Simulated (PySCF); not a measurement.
Run report: Ru²⁺, atomic calculation

- system: Ru²⁺, configuration 1s2 2s2 2p6 3s2 3p6 3d10 4s2 4p6 4d5 5p1, multiplicity 7.
- method: unrestricted PBE0, def2-TZVPPD with ECP28, scalar-relativistic core potential (PySCF)

## Input
```python
from pyscf import gto, scf, dft, mp, cc
mol = gto.M(atom="Ru 0 0 0", charge=2, spin=6, symmetry="D2h",
            basis="def2-TZVPPD",
            ecp="def2-TZVPPD")
mf = dft.UKS(mol, xc="PBE0")
mf.irrep_nelec = {'Ag': (3, 1), 'B1g': (1, 0), 'B2g': (1, 0), 'B3g': (1, 0), 'B1u': (1, 1), 'B2u': (2, 1), 'B3u': (1, 1)}
mf.kernel()
```

The script is an equivalent of what the driver set up; the driver started from orbitals of its own, so the log can be shorter than this script's would be, and it computed the properties (radii, ⟨L²⟩, response) afterwards. It held the occupations shell by shell, which the script's counts by irreducible representation don't always enforce.

Hardware: 1 CPU thread, shared host.

## Log (extracts)
```
damping factor = 0
level_shift factor = 0
DIIS = <class 'pyscf.scf.diis.CDIIS'>
diis_start_cycle = 1
diis_space = 10
diis_damp = 0
SCF conv_tol = 1e-09
SCF conv_tol_grad = None
number electrons alpha = 10  beta = 4
XC functionals = PBE0
    C. Adamo and V. Barone.,  J. Chem. Phys. 110, 6158 (1999)
    M. Ernzerhof and G. E. Scuseria.,  J. Chem. Phys. 110, 5029 (1999)
cycle= 1 E= -93.5558750749078  delta_E= -0.00257  |g|= 0.00773  |ddm|= 0.134
cycle= 2 E= -93.5559165354369  delta_E= -4.15e-05  |g|= 0.00139  |ddm|= 0.0188
cycle= 3 E= -93.5559175901965  delta_E= -1.05e-06  |g|= 0.00036  |ddm|= 0.0022
cycle= 4 E= -93.5559176480629  delta_E= -5.79e-08  |g|= 9.54e-05  |ddm|= 0.000762
cycle= 5 E= -93.5559176511362  delta_E= -3.07e-09  |g|= 4.95e-06  |ddm|= 8.54e-05
cycle= 6 E= -93.5559176511766  delta_E= -4.04e-11  |g|= 6.21e-07  |ddm|= 1.86e-05
converged SCF energy = -93.5559176511766  <S^2> = 12.000123  2S+1 = 7.0000352
```

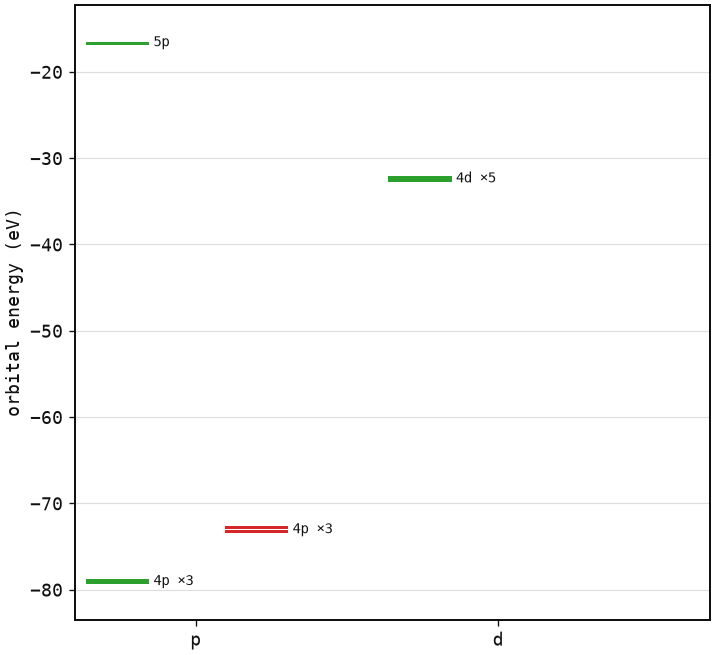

Orbital energies of the mean field, from the top down to −79.1 eV, by angular momentum, α spin at the left of each column and β at the right; ×n counts the orbitals under one label. Empty levels that the record names by l alone aren't drawn. The highest filled orbital is 5p α at −16.6 eV, the lowest empty one d β at −24.2 eV.

## Key numbers

- outcome: converged
- total energy (valence electrons, under a core potential): −93.555918 hartree
- ⟨S²⟩: 12.000
- ⟨L²⟩: 2.00
- SCF iterations: 6
- CPU time: 1.2 s (integrals apart)

## Remarks

The driver held the occupations shell by shell, and empty s levels lie below the filled 5p. This is not the ground configuration of the species.
